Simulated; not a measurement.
**Ligand exchange: CH6OSi + C2H4F2Si2 → CH8OSi2 + C2H2F2Si**

Species: CH6OSi `CO[SiH3]`, singlet; C2H4F2Si2 `F[SiH](F)C#C[SiH3]`, singlet; CH8OSi2 `CO[SiH2][SiH3]`, singlet; C2H2F2Si `C#C[SiH](F)F`, singlet. The partners trade H for SiH3: Si–H and C–SiH3 bonds give way to Si–SiH3 and C–H.

Shapes, held fixed at every level: PBE0-D4/def2-TZVP. Flexible molecules stand in one conformer, not always the lowest. Programs: an electronic-structure code. Electronic energies: no zero-point or thermal term.

```tsv
level	kind	ΔE (kJ/mol)	less CCSD(T)/CBS estimate
SPW92/def2-TZVPP	LDA	+25.7	-12.9
B3LYP-D4/def2-TZVPP	global hybrid	+38.1	-0.5
B2PLYP/def2-TZVPP	double hybrid	+43.3	+4.7
MP2/def2-SVP	perturbation theory	+46.8	+8.2
MP2/def2-TZVPP	perturbation theory	+47.9	+9.3
CCSD/def2-SVP	coupled cluster or CI	+40.1	+1.5
CCSD/def2-TZVPP	coupled cluster or CI	+39.9	+1.3
CCSD(T)/CBS estimate	coupled cluster or CI	+38.6	0.0
```

The highest level, CCSD(T)/CBS estimate, gives ΔE = +38.6 kJ/mol; the levels span +25.7 to +47.9. The column of differences is taken from that level and isn't an error. No measured value is set beside it here. The CBS estimate extrapolates MP2 from def2-TZVPP and def2-QZVPP and adds CCSD(T) − MP2 in the triple-zeta set, cores frozen.

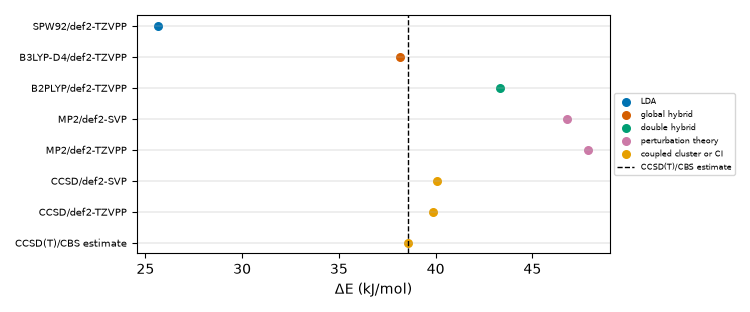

The values of the table, level by level.

Cost: 23 of the runs behind this (inputs of 7 to 12 atoms) needed 1.1 s to 3.3 min of wall time each (median 5.5 s), on 2 to 4 threads of Arm Neoverse V2 (where recorded). Among them: CCSD(T)/def2-SVP single point (4 runs), 1.6 to 6 s each; PBE0-D4/def2-TZVP vibrational analysis (3 runs), 67 s to 2.9 min each. Each time covers all that its run computed. Some hosts were shared, so the times are rough. The program was a development build.
